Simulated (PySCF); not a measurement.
## Electronic structure of C6H5FN (SMILES C=CC1=CC(F)=C[N]1) (doublet) in real space

```xyz
13

C     2.2738    0.8556   -0.6086
C     1.5695   -0.0077    0.1472
C     0.1569   -0.0881    0.0968
C    -0.6829   -0.9626    0.8494
C    -1.9478   -0.6540    0.4439
F    -3.0987   -1.1909    0.8494
C    -1.8391    0.3998   -0.5447
N    -0.5939    0.7206   -0.7369
H     1.7578    1.5173   -1.2824
H     3.3474    0.9085   -0.5631
H     2.0679   -0.6819    0.8315
H    -0.3679   -1.6915    1.5677
H    -2.6475    0.8752   -1.0679
```

Geometry: GFN2-xTB.

The calculation used PySCF 2.14.0, density-fitted response routines, UKS B3LYP, pcH-1 on C F H N, non-relativistic, mean-field spin-orbit, GIAO.

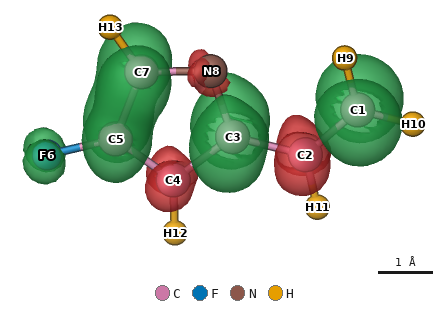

Figure 1. Isosurfaces of the spin density at +0.02 (green) and −0.02 e/Å³ (red), seen at a tilt.

Where is the unpaired spin?

The unpaired spin (1 electron) lies mostly on C1 (about 0.3), C3 (about 0.3), C7 (about 0.2) and C5 (about 0.2), in electrons by Hirshfeld's partition.

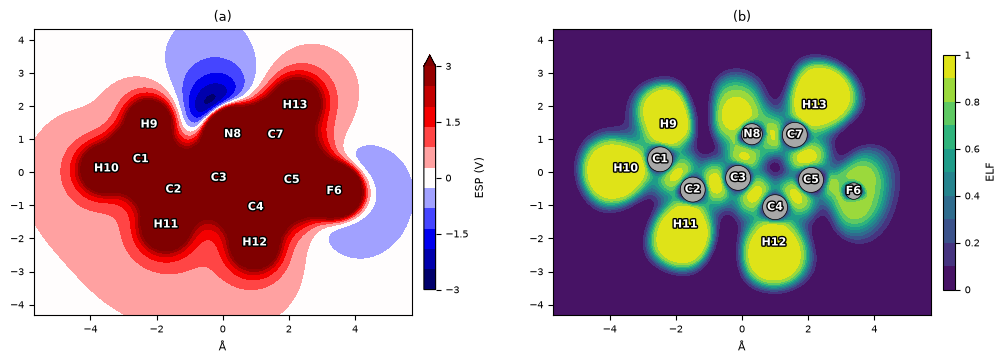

Figure 2. (a) electrostatic potential; (b) electron localisation function on the molecular plane. Grey discs cover the atomic cores in the ELF map.

What does the map show?

Atoms in the plane: C, F, N and H.
C–N (1.30 Å): the ELF peaks at about 0.90 between the atoms: a covalent bond.
C–F (1.33 Å): the ELF peaks at about 0.85 between the atoms (a polar covalent bond).
C–C (1.35 Å): the ELF peaks at about 0.95 between the atoms (a covalent bond).
C–H (1.07 Å): the ELF climbs to about 1 towards the hydrogen, as it does in any bond to H (a covalent bond by its length).
C–N (1.38 Å): the ELF peaks at about 0.90 between the atoms: localised, covalent bonding.
The ELF also peaks beside F6 and N8, away from the bonds: non-bonding electrons, paired or unpaired.
In this plane, outside the dense part of the molecule, the potential is most negative (−2.6 V) near N8.

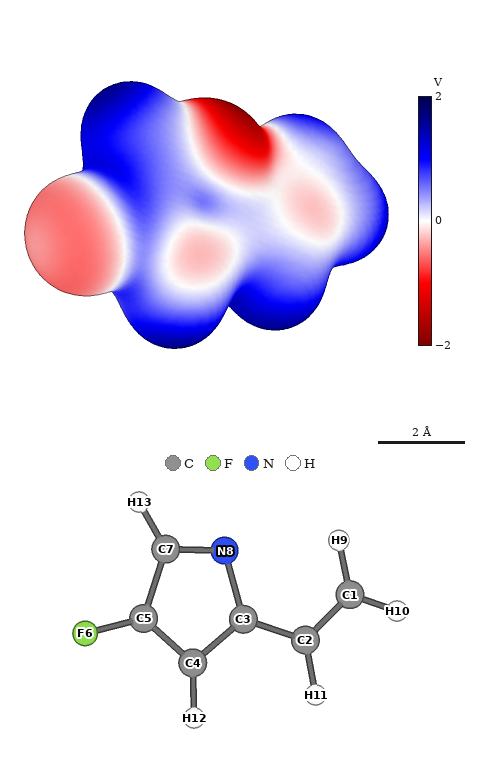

Figure 3. The molecular electrostatic potential painted on the density surface at 0.004 e/bohr³, seen at a tilt; the colour scale runs from red (negative) to blue (positive). The bare structure is drawn below in the same view.

Which sites attract a positive test charge, and which a negative one?

A positive charge is drawn to the negative regions and a negative charge to the positive ones. The most negative region (about −1.9 V, or −44 kcal/mol for a unit charge) lies over N8, the most positive (about +1.6 V, or +37 kcal/mol for a unit charge) over H11, H12 and H13. N8 is a likely acceptor of a hydrogen bond.

Timing: the PySCF run behind this (13 atoms in its input) took 60 s (wall time) on one thread of Arm Neoverse V1, with a peak memory of 0.99 GiB. The host was shared with other jobs, which can slow a run.
